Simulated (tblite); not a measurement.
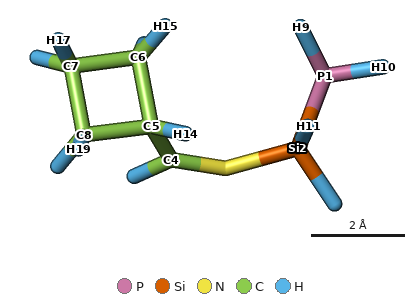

Figure 1. The input geometry (stick view, seen at a tilt; atoms are numbered from 1 in the order of the input). Bond lengths as drawn: C–C 1.49 to 1.55 Å, C–H 1.09 Å, C–N 1.25 Å, H–P 1.38 Å, H–Si 1.46 to 1.48 Å, N–Si 1.71 Å and P–Si 2.25 Å.

Frequency calculation, with input and output: C₅H₁₂NPSi

- system: C₅H₁₂NPSi
- method: GFN2-xTB harmonic vibrations, gas phase (tblite 0.8.0)

It belongs to a series of runs on one base structure; here: H on C replaced by cBu.

## Input
```
{"job": {"kind": "ir", "xc": "GFN2-xTB", "basis": "xTB"}, "charge": 0, "multiplicity": 1}
P      3.492020     0.644357    -1.304601
Si     2.384293    -1.175473    -0.589741
N      0.908914    -1.057497    -1.442656
C     -0.278403    -0.761222    -1.173850
C     -0.828036    -0.417844     0.165881
C     -0.819083     1.111564     0.428604
C     -2.347141     1.094969     0.576312
C     -2.359820    -0.417819     0.308611
H      3.000465     1.494164    -0.327663
H      4.626043     0.367506    -0.562629
H      2.391811    -1.248314     0.884036
H      3.018981    -2.369175    -1.143338
H     -0.982132    -0.700537    -2.007488
H     -0.295601    -0.986626     0.929170
H     -0.275699     1.400166     1.325108
H     -0.448420     1.697478    -0.410692
H     -2.702593     1.379103     1.564017
H     -2.875895     1.686741    -0.167135
H     -2.728974    -1.021737     1.134189
H     -2.885878    -0.709127    -0.598868
```

The first line tells a small driver script what to run in tblite; the rest is the geometry in Å.

Run on 1 CPU thread, shared host.

Command:
```bash
OMP_NUM_THREADS=1 python <driver script> task.json out
```

## The program's output
```
mode    cm-1     km/mol
  1     -37.8      0.45
  2     -13.8      0.15
  3      29.8      0.54
  4      81.6      6.48
  5      97.3      2.16
  6     131.9      0.75
  7     239.9      4.56
  8     315.7      0.87
  9     388.3      8.53
 10     441.2     39.32
 11     480.4     19.56
 12     496.0     23.79
 13     594.4     55.64
 14     663.3    255.43
 15     698.2      5.71
 16     710.4    124.27
 17     753.9     34.42
 18     777.4     26.82
 19     781.0     59.93
 20     807.1      7.06
 21     813.8    213.68
 22     859.9     16.15
 23     914.8     24.17
 24     997.2      0.76
 25    1025.6      6.01
 26    1047.4      0.58
 27    1067.8      6.45
 28    1105.2      0.91
 29    1148.4     15.21
 30    1154.5     14.11
 31    1184.2      0.50
 32    1187.4      1.67
 33    1208.2      4.50
 34    1243.1      0.99
 35    1251.4      0.54
 36    1261.1      0.48
 37    1282.7      0.18
 38    1343.2      8.13
 39    1469.4      0.22
 40    1472.0      0.51
 41    1492.1      0.14
 42    1747.0    257.82
 43    2120.6    278.19
 44    2265.1    128.69
 45    2292.4    199.08
 46    2380.4    171.41
 47    2913.6     48.20
 48    2973.6     22.45
 49    2999.4     13.77
 50    3004.7      9.18
 51    3016.4      7.11
 52    3021.1     56.26
 53    3026.5     59.35
 54    3028.3     72.11
```

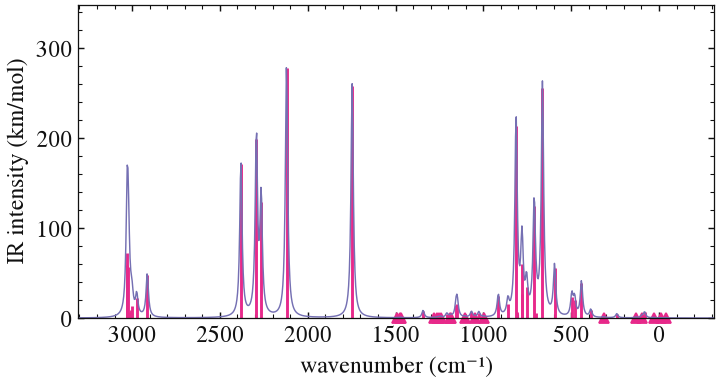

Figure 2. Harmonic infrared spectrum, unscaled: sticks (degenerate modes added up, dark ones marked on the axis) with a Lorentzian envelope of 16 cm⁻¹ full width, scaled to the tallest stick; imaginary modes are drawn at negative wavenumbers. 54 modes from 38i to 3028 cm⁻¹, 2 imaginary beyond 8i (38i, 14i cm⁻¹): not a minimum. The strongest line is at 2121 cm⁻¹ (278 km/mol).

## Summary

- outcome: converged
- total energy: −652.4902 eV
- zero-point energy: 96.9330 kcal/mol
- wall time: 0.89 s
- peak memory: 0.18 GiB

Hardware: one thread of Arm Neoverse V1. The machine was shared with other jobs.
